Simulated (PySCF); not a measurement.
**NMR shielding calculation of C4H12AlN**

- system: C4H12AlN
- method: GIAO PBE0/pcSseg-1 NMR shielding, non-relativistic, gas phase (PySCF 2.14.0)

The geometry comes from this level: GFN2-xTB. Figures and captions count atoms from 1; the log counts them from 0 in places.

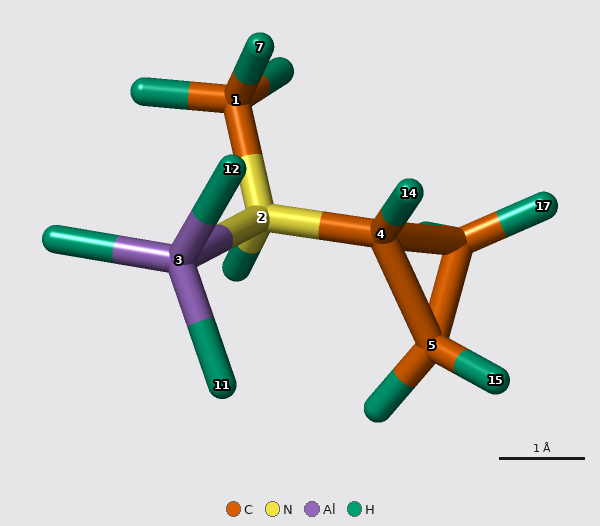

*The structure (stick view, seen at a tilt; atoms are numbered from 1 in the order of the input). Sticks mark near contacts.*

## Input
```
{"job": {"kind": "nmr", "xc": "PBE0", "basis": "pcSseg-1"}, "charge": 0, "multiplicity": 1}
C      1.317090    -0.989113     0.797066
N      0.589142    -0.167024    -0.164917
Al     1.537234     1.634217    -0.362331
C     -0.769494     0.090600     0.250722
C     -1.834799     0.240389    -0.785508
C     -1.823987    -0.966832     0.107754
H      1.371269    -0.446694     1.740737
H      2.333633    -1.139539     0.436335
H      0.834514    -1.956060     0.962529
H      0.564460    -0.654817    -1.059892
H      0.570187     2.303587    -1.401113
H      1.451119     2.115101     1.134554
H      2.910384     1.061860    -0.874438
H     -0.796153     0.742362     1.116118
H     -2.592885     0.991971    -0.635788
H     -1.551448     0.113849    -1.819616
H     -2.579539    -1.053244     0.872900
H     -1.539486    -1.914296    -0.326768
```

The first line tells a small driver script what to run in PySCF; the rest is the geometry in Å.

Command:
```bash
OMP_NUM_THREADS=1 python <driver script> task.json out
```

## What the program printed
```
coarse grid: 14472 points
cycle   1  E = -456.3124304777  dE =  5.378e-01  |g| = 3.232e-01  |ddm| = 3.547e+00
cycle   2  E = -456.3252564593  dE = -1.283e-02  |g| = 2.777e-01  |ddm| = 6.037e-01
cycle   3  E = -456.3439231235  dE = -1.867e-02  |g| = 5.500e-02  |ddm| = 2.488e-01
cycle   4  E = -456.3445801760  dE = -6.571e-04  |g| = 1.731e-02  |ddm| = 5.990e-02
cycle   5  E = -456.3446402185  dE = -6.004e-05  |g| = 6.035e-03  |ddm| = 2.040e-02
cycle   6  E = -456.3446480885  dE = -7.870e-06  |g| = 1.235e-03  |ddm| = 5.930e-03
final grid: 132184 points
cycle   7  E = -456.3775816323  dE = -4.014e-05  |g| = 8.374e-03  |ddm| = 3.551e-02
cycle   8  E = -456.3775755000  dE =  6.132e-06  |g| = 9.852e-03  |ddm| = 1.561e-02
cycle   9  E = -456.3775993210  dE = -2.382e-05  |g| = 7.762e-04  |ddm| = 8.656e-03
cycle  10  E = -456.3775994382  dE = -1.172e-07  |g| = 2.343e-04  |ddm| = 7.459e-04
cycle  11  E = -456.3775994495  dE = -1.132e-08  |g| = 4.526e-05  |ddm| = 2.080e-04
cycle  12  E = -456.3775994499  dE = -3.914e-10  |g| = 1.586e-05  |ddm| = 5.161e-05
```

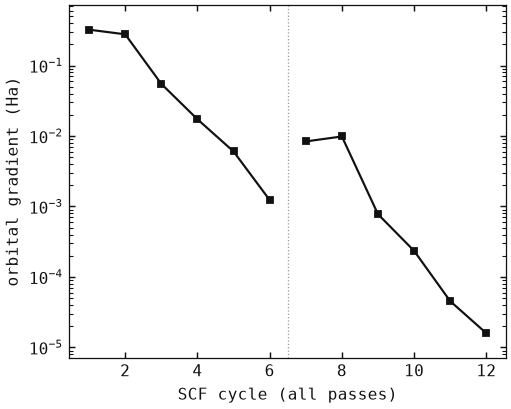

*Convergence of the self-consistent field: orbital gradient against the SCF cycle. The dotted line marks the change from a coarse to the final integration grid.*

The first 6 cycles use a coarse grid, the final grid takes over at cycle 7, and the field converges after 12 cycles in all.

```
converged SCF energy = -456.3775994499

GIAO shielding tensors (ppm)
atom      isotropic    diamagn.    paramagn.     s11        s22        s33       span
  0 C      149.080     246.886     -97.806    125.737    133.908    187.596     61.859
  1 N      205.208     320.758    -115.550    163.048    201.631    250.944     87.896
  2 Al     416.120     796.018    -379.898    400.790    407.052    440.519     39.729
  3 C      151.845     247.872     -96.027    113.291    130.956    211.287     97.996
  4 C      176.347     253.217     -76.870    145.161    174.885    208.995     63.834
  5 C      179.425     253.748     -74.323    146.575    176.264    215.437     68.861
  6 H       29.016      30.167      -1.151     25.251     27.239     34.558      9.307
  7 H       28.673      29.517      -0.845     23.682     26.727     35.608     11.926
  8 H       29.213      30.255      -1.042     24.160     27.986     35.492     11.333
  9 H       31.375      35.174      -3.800     24.162     30.222     39.740     15.579
 10 H       27.531      30.769      -3.239     23.304     27.605     31.684      8.380
 11 H       27.761      30.641      -2.880     24.678     27.008     31.595      6.917
 12 H       27.680      30.566      -2.886     24.123     26.369     32.547      8.424
 13 H       29.424      32.214      -2.791     23.111     28.576     36.584     13.473
 14 H       30.689      30.543       0.146     25.476     25.833     40.759     15.283
 15 H       31.208      32.060      -0.852     26.354     28.449     38.821     12.468
 16 H       31.074      30.541       0.533     25.338     26.318     41.566     16.228
 17 H       31.425      31.985      -0.560     26.520     28.444     39.312     12.791
```

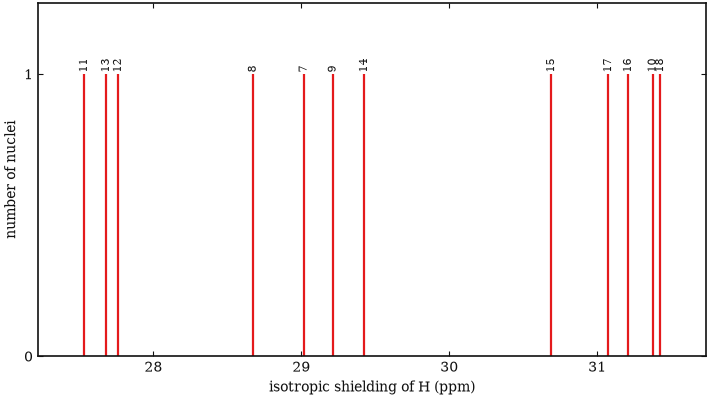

*Isotropic shieldings of the hydrogen nuclei in this fixed geometry, labelled by atom number; shielding grows to the right, so chemical shift grows to the left.*

The least shielded is H11 (27.5 ppm), the most shielded H18 (31.4 ppm).

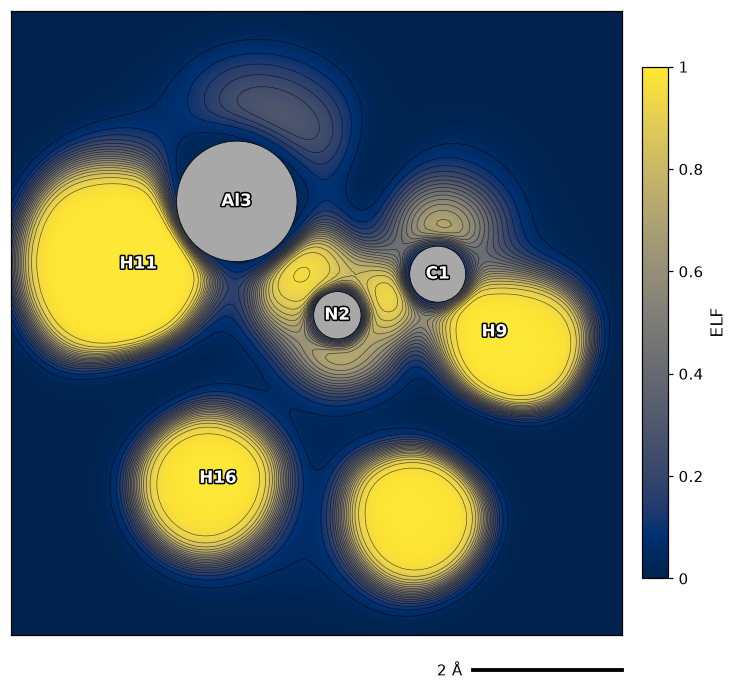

*ELF on the plane of atoms C1, N2 and Al3. Grey discs, where drawn, cover atomic cores.*

Atoms in the plane: C, N, Al and H. C–N (1.46 Å): the ELF peaks at about 0.95 between the atoms, as expected for localised, shared-pair bonding. Al–N (2.05 Å): the ELF peaks at about 0.95 in the valence shell of N, 0.7 Å from its nucleus, and is about 0.75 at the midpoint. C–H (1.09 Å): the ELF climbs to about 1 towards the hydrogen, as it does in any bond to H; a covalent bond by its length. Al–H (1.57 Å): the ELF climbs to about 1 towards the hydrogen.

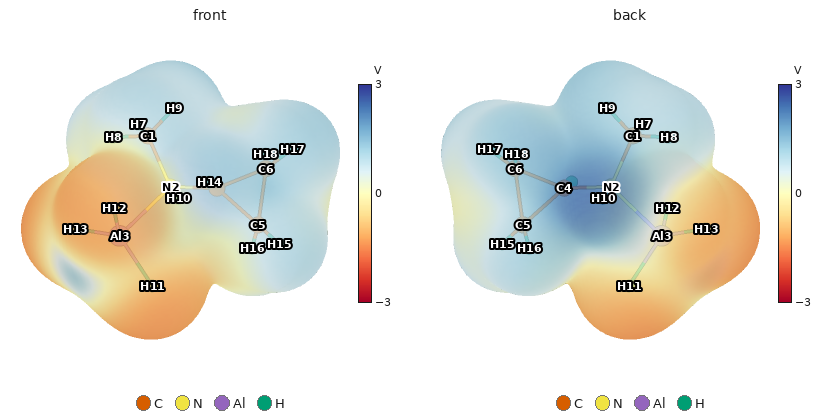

*The electrostatic potential painted on the density surface at 0.002 e/bohr³, seen at a tilt and from behind; the colour scale runs from red (negative) to blue (positive).*

Its dipole moment is 5.28 D.

## Results in brief

| quantity | value |
| --- | --- |
| outcome | converged |
| total energy | −456.377599 hartree |
| HOMO | −7.31 eV |
| LUMO | 0.55 eV |
| dipole moment | 5.28 D |
| isotropic shielding, C | 149.1 to 179.4 ppm |
| isotropic shielding, N | 205.2 ppm |
| isotropic shielding, Al | 416.1 ppm |
| isotropic shielding, H | 27.5 to 31.4 ppm |
| hardware | 1 CPU thread, shared host |
| wall time | 35 s |
| peak memory | 0.77 GiB |

Hardware used: one thread of Intel Xeon Platinum 8375C. The machine was shared with other jobs.
